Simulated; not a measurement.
Run report: Zr2N, geometry relaxation (part 1 of 2)

- system: Zr2N (slab, 6 atoms in the cell)
- method: DFT PBE+D3(BJ), scalar-relativistic, plane waves, PAW, PAW set soft_1, no spin polarisation

The input holds or restrains some coordinates. Forces given for the steps count only the free coordinates. Figures and captions count atoms from 1; the log counts them from 0 in places.

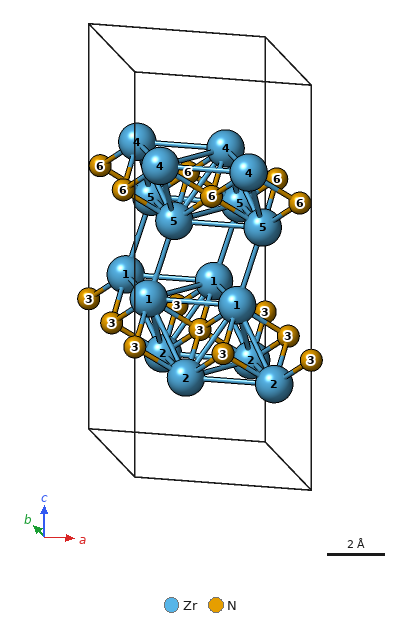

Fig. 1: The starting structure (ball-and-stick view of the 2 × 2 repeat of the cell, with the vacuum cut short, seen slightly off an axis; atoms are numbered from 1 in the order of the input). An atom can appear more than once, as a periodic image. Near neighbours in the periodic cell (some may lie outside the picture): Zr has 3 N at 2.25 Å and 10 Zr at 2.92 to 3.22 Å; Zr has 3 N at 2.24 Å and 9 Zr at 3.12 to 3.22 Å; N has 6 Zr at 2.24 to 2.25 Å.

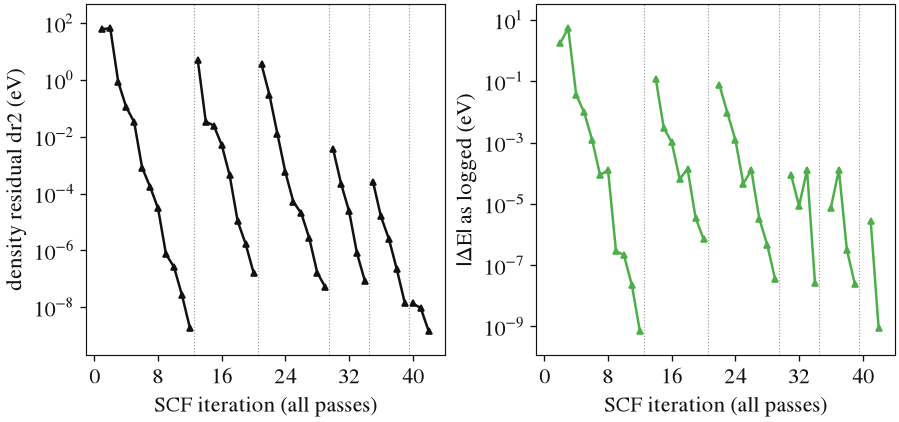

Fig. 2: Convergence of the self-consistent field: density residual dr2 and size of the energy change against the SCF iteration. The dotted lines part the SCF passes of the relaxation: geometry steps, rejected trials and re-solves on a re-selected basis. The 6 passes take 3 to 12 iterations each, 42 in all.

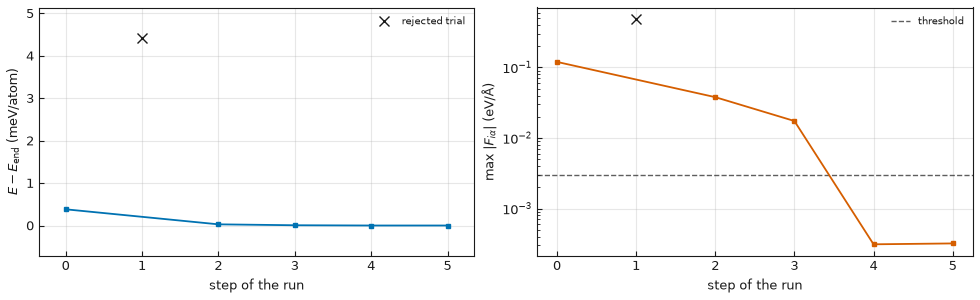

Fig. 3: Progress of the restrained relaxation, step by step (the first geometry is step 0 here and step 1 in the log).

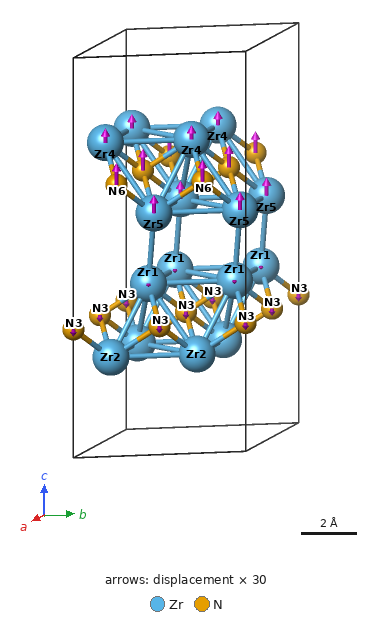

Fig. 4: The starting structure with the displacements as pink arrows, magnified 30 times (ball-and-stick view of the 2 × 2 repeat of the cell, with the vacuum cut short, seen slightly off an axis). Over 5 geometry steps the energy falls by 0.4 meV per atom. The largest force component goes from 0.12 to 0.00032 eV/Å. The line search rejected the trial step at point 1 (counted from 0) and went back. The atom that moves furthest is N6 (0.027 Å). Largest moves by element: N 0.027 Å, Zr 0.022 Å. The cell doesn't change. Among the contacts that change: Zr1–Zr5 2.922 → 2.947 Å, Zr2–N3 2.237 → 2.232 Å. (Atoms are counted from 1 in the order of the input.)

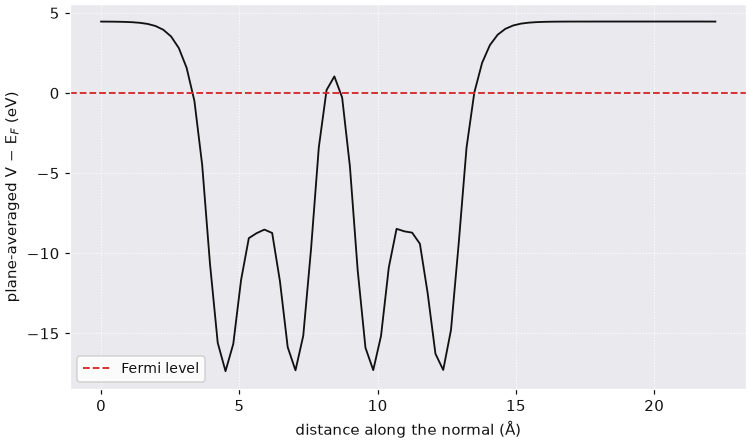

Fig. 5: Plane average of the electrostatic potential energy of an electron across the cell, from the Fermi level. The vacuum level lies 4.46 eV above the Fermi level.

The input that produced these results follows, with the program's output.

Input:
```yaml
crystal:
  lattice:
    - [3.2174032579, 0.0, 0.0]
    - [-1.6087016289, 2.7863529556, 0.0]
    - [0.0, 0.0, 22.4910057656]
  atoms:
    - { symbol: Zr, position: [0.3333333333, 0.6666666667, 0.3117167383] }
    - { symbol: Zr, position: [0.6666666667, 0.3333333333, 0.2000799807] }
    - { symbol: "N", position: [0.0, 0.0, 0.2554928489] }
    - { symbol: Zr, position: [0.3333333333, 1.1666666667, 0.5465120764] }
    - { symbol: Zr, position: [0.6666666667, 0.8333333333, 0.4348745105] }
    - { symbol: "N", position: [0.0, 0.5, 0.4911019027] }
basis:
  ecutwfc: 420
kpoints:
  mp_grid: { grid: [12, 12, 1] }
hamiltonian:
  xc: pbe
  pseudopotentials: { kind: paw, paw: { folder: soft_1 } }
  dispersion: d3bj
scf:
  occupations: { method: gaussian, width: 0.1 }
output:
  forces: true
  eigenvalues: true
relax:
  adjacent_minimum: "off"
  f_tol: 0.003
  max_steps: 20
  constraints: [{ site: 1 }, { sites: [0, 2, 3, 4, 5], fix: xy }]
efield:
  axis: 3
  dipole_correction: true
  ramp_width: 0.04
```

Run as:
```bash
dft run input.yaml --threads 1 --pin off --max-ram 3072MiB --backend cpu --events-out ev --progress --plain --runs-dir out
```

Log:
```
Engine: dft, aarch64-unknown-linux-gnu
Pseudopotentials: kind: paw
Pseudopotential: Zr, paw, valence charge 12, recommended cutoff 420 eV (normal), [file]
Pseudopotential: N, paw, valence charge 5, recommended cutoff 420 eV (normal), [file]
Functional definition: PBE
  parameter kappa = 0.804
  parameter beta = 0.06672455060314922
  exchange = pbe_x(kappa = kappa, mu = beta*pi^2/3)
  correlation = pbe_c(beta = beta)
Crystal: 6 atoms, lattice volume = 201.628 Å³
Basis set: ecut = 420 eV, 3987 PW (Γ), exchange–correlation on 48×48×320 points (8 copies of the dense FFT grid, shifted against one another)
Bands: 35, of which v1, the nominal top of the filled ones, is band 29 counted from 1 (28 counted from 0)
Symmetry: 2 space group operations
k-points: 43 of 144 (time reversal used)
Non-local potential: Zr, projectors of the file, l = 0: 3, l = 1: 2, l = 2: 2, l = 3: 1
Non-local potential: N, projectors of the file, l = 0: 2, l = 1: 2, l = 2: 1
PAW form: soft (Blöchl's): semilocal exchange-correlation on the pseudo side does not see the compensation charge
PAW one-centre angular grid: Zr, 590 points (default); XC on 64 Gauss nodes
PAW one-centre angular grid: N, 110 points (default); XC on 64 Gauss nodes
Initial density: superposition of atomic densities (neutral atoms: chi_scale 0, normalization atom)
Initial wavefunctions: pseudopotential atomic-orbital guess
Functional: x = pbe(κ = 0.804, μ = 0.2195149727645171), c = pbe(β = 0.06672455060314922)
SCF iter   1: F=—  HF=-17517.531113 eV  |F-HF|=—  |Δ(HF+E_count)|=         —  Δρ=8.47e-2  dr2=6.18e1  ethr=3.10e-3  p=-0.000 e·Å  D=-1.62e-6 V/Å  ΔV_dip=0.00 eV  dr2_dipole=5.12e-6  V_vac-E_F(+/−)=7.32/7.32 eV  ⟨swp⟩=7.3  Hψ=7253  notcnv=0
efield: sawtooth ramp at fractional position 0.8533 (placed from the atoms, in the widest stretch of the axis that holds none; the zero of the levels goes with the place), width 0.0400; the density the first Hamiltonian is built on has a dipole p = -0.000 e·Å; the dipole correction subtracts the counter field D = -1.62e-6 V/Å, which shifts the + side's vacuum level by +0.00 eV against the − side's; the planar-averaged density in the ramp window peaks in size at 2.2e-6 e/Å³
preconditioner: auto → LDOS  [metal: Δε(μ)=0.080 eV  Ē_g=6.290 eV  σ=0.100 eV  W_gap=0.40  n_scr=14 (ndim 8)  ℏωp=12.3 eV  f_vac=0.452  D(μ)=3.03/eV (n_scr^D=10)  β→1.0]
SCF iter   2: F=—  HF=-17515.750088 eV  |F-HF|=—  |Δ(HF+E_count)|=    1.78e0  Δρ=9.52e-2  dr2=6.61e1  ethr=3.10e-3  p=0.001 e·Å  D=9.33e-4 V/Å  ΔV_dip=-0.02 eV  dr2_dipole=8.10e-6  V_vac-E_F(+/−)=3.21/3.23 eV  ⟨swp⟩=6.0  Hψ=4750  notcnv=0  defer=24
SCF iter   3: F=—  HF=-17510.413723 eV  |F-HF|=—  |Δ(HF+E_count)|=    5.34e0  Δρ=7.81e-3  dr2=8.46e-1  ethr=3.10e-3  p=0.000 e·Å  D=1.51e-4 V/Å  ΔV_dip=-0.00 eV  dr2_dipole=2.70e-4  V_vac-E_F(+/−)=4.90/4.91 eV  ⟨swp⟩=4.8  Hψ=3928  notcnv=0  defer=41
SCF iter   4: F=—  HF=-17510.377617 eV  |F-HF|=—  |Δ(HF+E_count)|=   3.61e-2  Δρ=5.01e-3  dr2=1.11e-1  ethr=1.46e-3  p=-0.000 e·Å  D=-3.73e-5 V/Å  ΔV_dip=0.00 eV  dr2_dipole=4.38e-6  V_vac-E_F(+/−)=4.47/4.47 eV  ⟨swp⟩=3.3  Hψ=2187  notcnv=0  defer=27
SCF iter   5: F=—  HF=-17510.367873 eV  |F-HF|=—  |Δ(HF+E_count)|=   9.74e-3  Δρ=1.32e-3  dr2=3.30e-2  ethr=1.91e-4  p=-0.000 e·Å  D=-3.03e-5 V/Å  ΔV_dip=0.00 eV  dr2_dipole=7.35e-6  V_vac-E_F(+/−)=4.45/4.45 eV  ⟨swp⟩=2.0  Hψ=2139  notcnv=0  defer=27
SCF iter   6: F=—  HF=-17510.366654 eV  |F-HF|=—  |Δ(HF+E_count)|=   1.22e-3  Δρ=5.07e-4  dr2=8.19e-4  ethr=5.70e-5  p=-0.000 e·Å  D=-9.26e-6 V/Å  ΔV_dip=0.00 eV  dr2_dipole=3.36e-7  V_vac-E_F(+/−)=4.49/4.49 eV  ⟨swp⟩=2.0  Hψ=1760  notcnv=0  defer=27
SCF iter   7: F=—  HF=-17510.366567 eV  |F-HF|=—  |Δ(HF+E_count)|=   8.73e-5  Δρ=1.12e-4  dr2=1.74e-4  ethr=1.41e-6  p=-0.000 e·Å  D=-9.23e-6 V/Å  ΔV_dip=0.00 eV  dr2_dipole=1.70e-7  V_vac-E_F(+/−)=4.48/4.48 eV  ⟨swp⟩=3.3  Hψ=2903  notcnv=0  defer=27
SCF iter   8: F=—  HF=-17510.366442 eV  |F-HF|=—  |Δ(HF+E_count)|=   1.25e-4  Δρ=6.51e-5  dr2=3.04e-5  ethr=2.99e-7  p=-0.000 e·Å  D=-4.13e-6 V/Å  ΔV_dip=0.00 eV  dr2_dipole=4.61e-8  V_vac-E_F(+/−)=4.46/4.46 eV  ⟨swp⟩=2.6  Hψ=2226  notcnv=0  defer=27
SCF iter   9: F=—  HF=-17510.366441 eV  |F-HF|=—  |Δ(HF+E_count)|=   2.89e-7  Δρ=1.21e-5  dr2=7.35e-7  ethr=5.25e-8  p=-0.000 e·Å  D=-2.37e-6 V/Å  ΔV_dip=0.00 eV  dr2_dipole=1.30e-10  V_vac-E_F(+/−)=4.46/4.46 eV  ⟨swp⟩=2.0  Hψ=1867  notcnv=0  defer=27
SCF iter  10: F=—  HF=-17510.366442 eV  |F-HF|=—  |Δ(HF+E_count)|=   2.12e-7  Δρ=7.46e-6  dr2=2.62e-7  ethr=3.88e-10  p=-0.000 e·Å  D=-1.47e-6 V/Å  ΔV_dip=0.00 eV  dr2_dipole=5.64e-10  V_vac-E_F(+/−)=4.46/4.46 eV  ⟨swp⟩=15.7  Hψ=8804  notcnv=0
iter 11 did not close the SCF: its close was put off until two iterations running show no level that it waits for move by more than its bar (scf_convergence_deferred on its scf_iter line)
SCF iter  11: F=-17510.366442 eV  HF=-17510.366442 eV  |F-HF|=1.82e-8  |Δ(HF+E_count)|=   2.20e-8  Δρ=2.97e-6  dr2=2.71e-8  ethr=3.88e-10  p=-0.000 e·Å  D=-2.15e-6 V/Å  ΔV_dip=0.00 eV  dr2_dipole=5.08e-10  V_vac-E_F(+/−)=4.46/4.46 eV  ⟨swp⟩=5.0  Hψ=5004  notcnv=0
SCF iter  12: F=-17510.366442 eV  HF=-17510.366442 eV  |F-HF|=1.37e-9  |Δ(HF+E_count)|=  7.06e-10  Δρ=6.72e-7  dr2=1.88e-9  ethr=4.67e-11  p=-0.000 e·Å  D=-2.19e-6 V/Å  ΔV_dip=0.00 eV  dr2_dipole=9.06e-14  V_vac-E_F(+/−)=4.46/4.46 eV  ⟨swp⟩=2.2  Hψ=4998  notcnv=0
SCF 1 converged in 12 iterations: F = -17510.366442 eV  dr2 = 1.88e-9
  greatest PAW one-centre occupation: 0.997 electrons in one spin orbital (limit 2), on the Zr atom at site 0 (counted from 0), in its partial waves of l = 0
relax step   1: F+E_penalty+E_count = -17510.36644163 eV  Δ(F+E_penalty+E_count) = +0.000e0 eV  max|allowed force component| = 1.200e-1 eV/Å  Δτ_max = 0.0000 Å  (12 SCF iters, dr2 threshold 2.25e-7 eV, accepted)
Initial density: handed on by an earlier stage of this run
Initial wavefunctions: those handed on with the density
SCF iter   1: F=—  HF=-17510.465044 eV  |F-HF|=—  |Δ(HF+E_count)|=         —  Δρ=1.12e-2  dr2=4.86e0  ethr=3.10e-3  p=-0.000 e·Å  D=-1.50e-6 V/Å  ΔV_dip=0.00 eV  dr2_dipole=1.02e0  V_vac-E_F(+/−)=4.45/4.45 eV  ⟨swp⟩=5.3  Hψ=4188  notcnv=0  defer=16
efield: sawtooth ramp at fractional position 0.8533 (handed on by an earlier solve), width 0.0400; the density the first Hamiltonian is built on has a dipole p = -0.000 e·Å; the dipole correction subtracts the counter field D = -1.50e-6 V/Å, which shifts the + side's vacuum level by +0.00 eV against the − side's; the planar-averaged density in the ramp window peaks in size at 2.9e-6 e/Å³
preconditioner: auto → LDOS  [metal: Δε(μ)=0.003 eV  Ē_g=6.545 eV  σ=0.100 eV  W_gap=0.02  n_scr=14 (ndim 8)  ℏωp=13.3 eV  f_vac=0.457  D(μ)=6.73/eV (n_scr^D=58)  β→1.0]
SCF iter   2: F=—  HF=-17510.346401 eV  |F-HF|=—  |Δ(HF+E_count)|=   1.19e-1  Δρ=2.86e-3  dr2=3.40e-2  ethr=3.10e-3  p=-0.002 e·Å  D=-1.78e-3 V/Å  ΔV_dip=0.04 eV  dr2_dipole=1.11e-4  V_vac-E_F(+/−)=4.45/4.41 eV  ⟨swp⟩=1.2  Hψ=1864  notcnv=0  defer=23
SCF iter   3: F=—  HF=-17510.343379 eV  |F-HF|=—  |Δ(HF+E_count)|=   3.02e-3  Δρ=1.35e-3  dr2=2.49e-2  ethr=5.86e-5  p=-0.002 e·Å  D=-1.43e-3 V/Å  ΔV_dip=0.03 eV  dr2_dipole=8.46e-3  V_vac-E_F(+/−)=4.48/4.44 eV  ⟨swp⟩=3.3  Hψ=3473  notcnv=0  defer=30
SCF iter   4: F=—  HF=-17510.342362 eV  |F-HF|=—  |Δ(HF+E_count)|=   1.02e-3  Δρ=4.61e-4  dr2=5.16e-3  ethr=4.30e-5  p=-0.001 e·Å  D=-1.05e-3 V/Å  ΔV_dip=0.02 eV  dr2_dipole=1.42e-3  V_vac-E_F(+/−)=4.47/4.44 eV  ⟨swp⟩=1.0  Hψ=1475  notcnv=0  defer=30
SCF iter   5: F=—  HF=-17510.342296 eV  |F-HF|=—  |Δ(HF+E_count)|=   6.55e-5  Δρ=1.72e-4  dr2=4.37e-4  ethr=8.90e-6  p=-0.001 e·Å  D=-7.01e-4 V/Å  ΔV_dip=0.02 eV  dr2_dipole=1.43e-4  V_vac-E_F(+/−)=4.46/4.44 eV  ⟨swp⟩=1.1  Hψ=1479  notcnv=0  defer=30
SCF iter   6: F=—  HF=-17510.342161 eV  |F-HF|=—  |Δ(HF+E_count)|=   1.35e-4  Δρ=4.97e-5  dr2=1.08e-5  ethr=7.53e-7  p=-0.000 e·Å  D=-4.14e-4 V/Å  ΔV_dip=0.01 eV  dr2_dipole=1.12e-6  V_vac-E_F(+/−)=4.46/4.45 eV  ⟨swp⟩=2.0  Hψ=1951  notcnv=0  defer=28
SCF iter   7: F=—  HF=-17510.342165 eV  |F-HF|=—  |Δ(HF+E_count)|=   3.51e-6  Δρ=2.30e-5  dr2=1.71e-6  ethr=1.55e-9  p=-0.000 e·Å  D=-2.19e-4 V/Å  ΔV_dip=0.00 eV  dr2_dipole=1.01e-8  V_vac-E_F(+/−)=4.45/4.45 eV  ⟨swp⟩=14.0  Hψ=8450  notcnv=0
SCF iter   8: F=-17510.342165 eV  HF=-17510.342165 eV  |F-HF|=4.12e-8  |Δ(HF+E_count)|=   7.16e-7  Δρ=5.89e-6  dr2=1.65e-7  ethr=1.55e-9  p=-0.000 e·Å  D=-1.07e-4 V/Å  ΔV_dip=0.00 eV  dr2_dipole=1.30e-8  V_vac-E_F(+/−)=4.45/4.45 eV  ⟨swp⟩=6.2  Hψ=6520  notcnv=0
SCF 2 converged in 8 iterations: F = -17510.342165 eV  dr2 = 1.65e-7
relax step   2: F+E_penalty+E_count = -17510.34216524 eV  Δ(F+E_penalty+E_count) = +2.428e-2 eV  max|allowed force component| = 4.903e-1 eV/Å  Δτ_max = 0.1289 Å  (8 SCF iters, dr2 threshold 8.99e-7 eV, rejected (line search))
```

Time and hardware: a run of the PBE+D3(BJ) relaxation behind this (6 atoms in its input) took 76 s on one thread of Intel Xeon 6975P-C (Granite Rapids), with a peak memory of 0.59 GiB. The host was shared, and the program was a development build.
